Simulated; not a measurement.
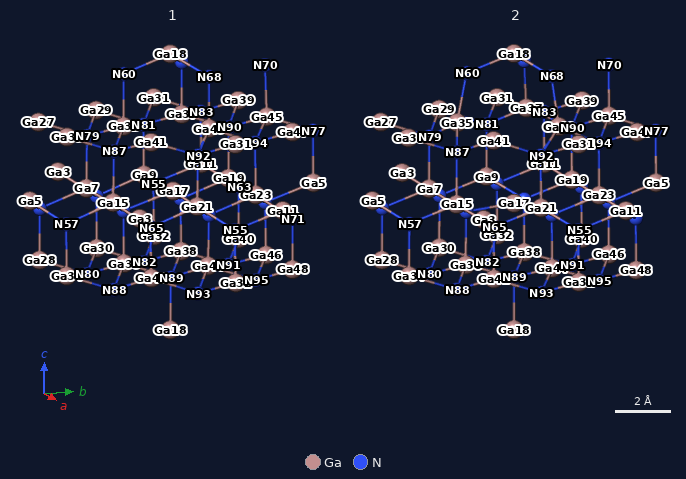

Two geometries of a defect cell of composition Ga48N47 (cell charge +3), drawn at one scale. One is the start of a relaxation, the other its converged end. A ball-and-stick model of the atoms within 5.8 Å of the atom that moves most (axes of the cell of the calculation (origin shifted)), seen slightly off an axis.

Level of theory: DFT, PBEsol, PAW, plane waves. (plane-wave cutoff 420 eV; k-point mesh 1 × 1 × 1; mesh shifted by (0.25, 0.25, 0.25); collinear spin; atoms relaxed in a fixed cell; force threshold 0.03 eV/Å; at most 80 steps)

Which one is relaxed?

Answer. Structure 2 is the relaxed one. Over 5 geometry steps the energy falls by 1.992 eV per cell of the calculation. The largest force component goes from 1.3 to 0.014 eV/Å. The atom that moves furthest is a Ga atom (0.47 Å roughly along −c). By element the largest moves are Ga 0.47 Å, N 0.05 Å. The cell doesn't change. Near-neighbour distances that change, for instance: Ga–N 2.040 → 1.869 Å, Ga–N 1.972 → 1.877 Å, Ga–N 1.908 → 2.003 Å, Ga–N 1.948 → 1.871 Å. Among the angles between lasting bonds that change: Ga–N–Ga 109.2° → 96.6°, Ga–N–Ga 110.3° → 98.1°, N–Ga–N 106.7° → 118.0°. The program noted that the starting moments weren't kept. The run may lie on a higher electronic state than the lowest, so the end point isn't shown to be the ground-state structure. The run took about 12 s of wall time on a shared GPU.

Limits of the set-up: the cell is charged, on a uniform background, and energies carry no finite-size correction.
